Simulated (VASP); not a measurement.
# Ir(100), layer by layer

A slab of 7 layers with Ir(100) faces, relaxed. Computed with PBE in VASP (a plane-wave cutoff of 320 eV and 11 × 11 × 1 k-points). The curves give the density of states an atom of a layer. Energies come in steps of 0.2 eV.

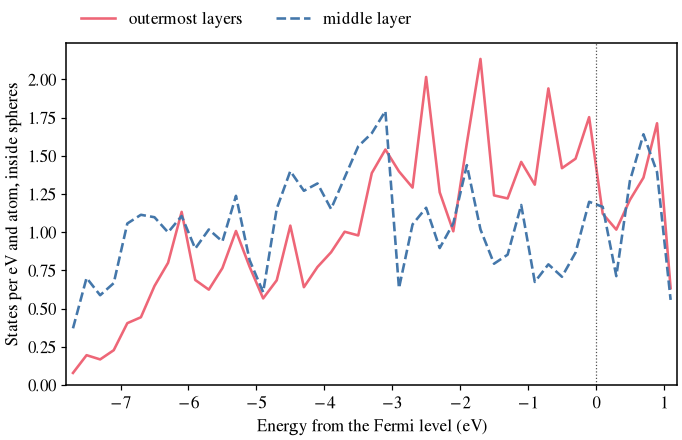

On average between −2 and 0 eV the outermost layers have 1.6 states per eV and atom, the middle layer 0.95. Between −6 and −4 eV the outermost layers have 0.76 states per eV and atom on average, the middle layer 1.1. Real Ir(100) surfaces reconstruct, so theirs may differ. Spin–orbit coupling is left out.

Cost of the run (VASP, SCF, PBE, Ir, 7 atoms, k-mesh 11×11×1, cutoff 320 eV): 29 s of wall time on 4 MPI ranks of Intel Xeon 6975P-C (Granite Rapids), shared host.
